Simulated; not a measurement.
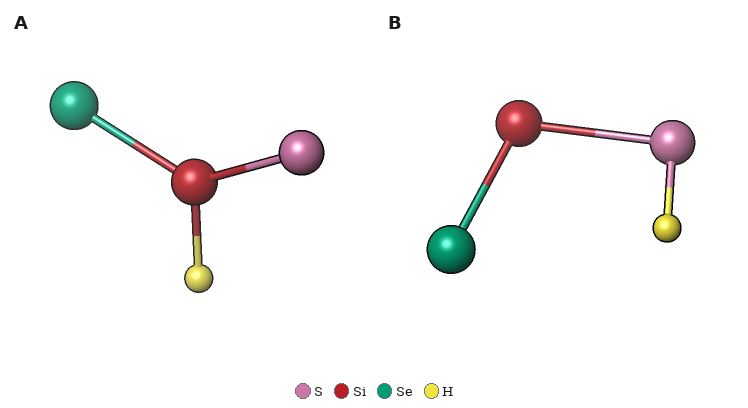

2 stationary structures of one formula. State: charge −1, singlet. Geometries: PBE0-D4/def2-TZVPD. Electronic energies: RHF-CCSD(T) (frozen core)/def2-TZVPPD, without zero-point energy. No frequency run is at hand to confirm each as a minimum.

Question: Which is lowest in energy, and by how much?

Answer: A is lowest (Cs); B lies 0.800 eV above it (Cs).

Give E(B) − E(A) in eV at these levels too: PBE-D4/def2-TZVPPD; r2SCAN-D4/def2-TZVPPD; RHF-CCSD(T) (frozen core)/def2-TZVPPD; B3LYP-D4/def2-TZVPPD; ωB97M-V/def2-TZVPPD; PBE0-D4/def2-TZVPD; PBE0-D4/def2-TZVPPD.

```tsv
level	E(B) − E(A) (eV)
PBE-D4/def2-TZVPPD	+0.733
r2SCAN-D4/def2-TZVPPD	+0.911
RHF-CCSD(T) (frozen core)/def2-TZVPPD	+0.800
B3LYP-D4/def2-TZVPPD	+0.792
ωB97M-V/def2-TZVPPD	+0.776
PBE0-D4/def2-TZVPD	+0.824
PBE0-D4/def2-TZVPPD	+0.816
```

Timing: 14 timed runs behind this (inputs of 4 atoms) took 1.6 to 40 s of wall time each (median 4.4 s), on 2 threads of Arm Neoverse V2. The hosts were shared, and the program was a development build.
